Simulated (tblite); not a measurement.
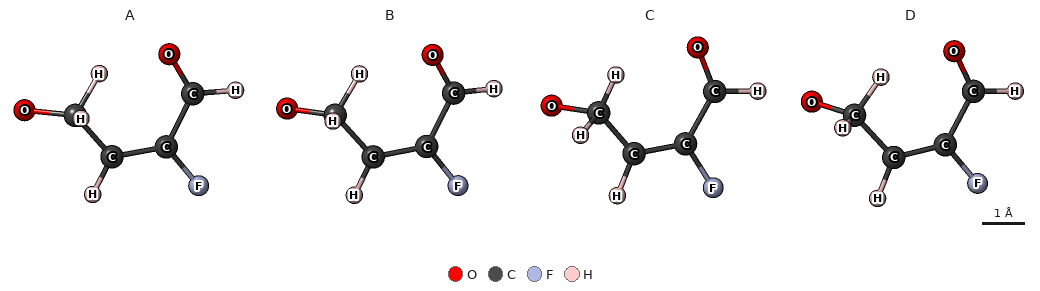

4 geometries from one relaxation of C4H4FO2 (multiplicity 2), in shuffled order. The picture is a ball-and-stick view, seen at a tilt.

Level of theory: GFN2-xTB geometry optimisation, gas phase in tblite 0.8.0. 

### Order the frames from highest to lowest energy.

C, D, B, A. They are steps 0, 17, 37, 67, at +12.8 kcal/mol, +1.52 kcal/mol, +0.49 kcal/mol relative to the last. After 67 geometry steps the energy has fallen by 12.8 kcal/mol. The largest move after the best rigid fit is that of an H atom, 0.65 Å. By element the largest moves are H 0.65 Å, O 0.42 Å, C 0.17 Å, F 0.14 Å. Among the contacts that change: C–O 1.394 → 1.286 Å, C–H 1.084 → 1.165 Å, C–C 1.437 → 1.496 Å, C–H 1.160 → 1.121 Å. Among the angles between lasting bonds that change: C–C–H 120.8° → 103.5°, O–C–H 102.1° → 114.6°, O–C–C 108.7° → 119.2°. Among other motions, groups turn about C–C by about 40°.

Cost: the GFN2-xTB geometry optimisation behind this (11 atoms in its input) took 0.27 s of wall time on one thread of Arm Neoverse V1, with a peak memory of 0.18 GiB. The host was shared, so the time is rough.
